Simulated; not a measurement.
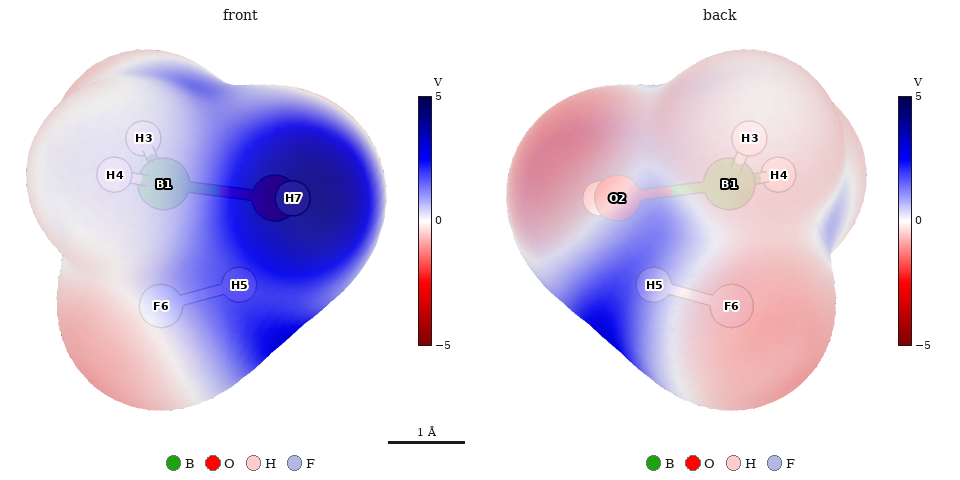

*BH₃O···HF. The molecular electrostatic potential painted on the density surface at 0.004 e/bohr³, seen from the front and from behind; red is negative and blue positive.*

A transition-state structure; geometry: PBE0-D4/def2-TZVP.

Method: RKS PBE0-D4/def2-TZVPP.

```xyz
7

B    -0.5848   -0.0511   -0.1346
O     0.7189    0.6578   -0.3407
H    -1.0991   -0.4110   -1.1483
H    -1.2308    0.3308    0.7972
H     1.0002   -0.5204    0.1151
F     0.3265   -1.3439    0.3895
H     0.8692    1.3379    0.3218
```

> Describe the electrostatic potential map.

The most negative region (about −1.0 V) lies over O2, the most positive (about +4.1 V) over H7. O2 is a likely acceptor of a hydrogen bond.

Time and hardware: the PBE0-D4/def2-TZVPP run behind this (7 atoms in its input) took 1.2 s (wall time) on 2 threads of Arm Neoverse V2. The host was shared, and the program was a development build.
